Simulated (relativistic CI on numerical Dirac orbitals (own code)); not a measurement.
## Relativistic CI calculation for Nb³⁺

Nb³⁺. Computed at this level: Dirac-Coulomb-Breit CI, KLI orbitals optimised for each configuration, model QED (radiative potential, 1s self-energy scaled to tabulated hydrogen-like ionisation energies), valence Slater integrals scaled by 0.85, one configuration in a parametric crystal field (relativistic CI on numerical Dirac orbitals, in-house).

Input file:
```
atom Nb  Z=41  charge=3  electrons=38
nucleus A=93  rms_radius_fm=4.3240
hamiltonian dirac-coulomb  breit=on  qed=on  c_scale=1
orbitals kli  potential=per-configuration
slater_scale 0.85
correlation none
mixing on
configurations
  [Kr] 4d2
end
crystal_field D4h 10Dq=17900 Ds=620 Dt=30
```

The program writes its results to a structured record and prints no log; tables and figures of this report are taken from that record.

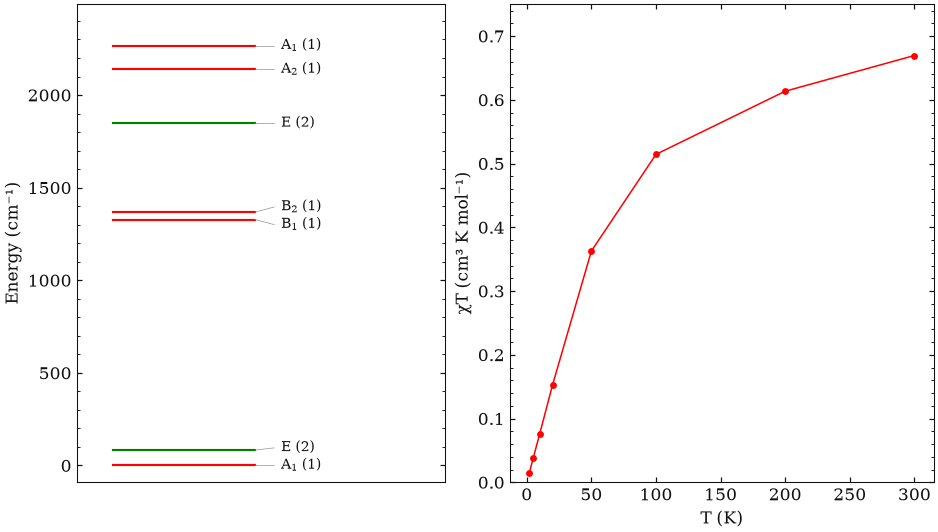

Figure 1. Nb³⁺ (4d²) in a field of D4h symmetry with 10Dq = 17,900, Ds = 620, Dt = 30 cm⁻¹. Labels give the double-group representation and, in brackets, the degeneracy; the lowest 7 of 35 levels are drawn. One open-shell configuration in a parametric field without covalency; powder susceptibility by Van Vleck's formula. The ground level is A₁, a singlet, with total spin S = 1.00 (from expectation values). The next level lies at 83 cm⁻¹ (E). The field lowers the ground state by 12,900 cm⁻¹ against the free ion. χT is 0.0152 cm³ K mol⁻¹ at 2 K, 0.363 at 50 K and 0.669 at 300 K, an effective moment of 2.31 μB at room temperature.

Results in brief:

- outcome: converged
- levels computed: 35
- hardware: 1 CPU thread, shared host
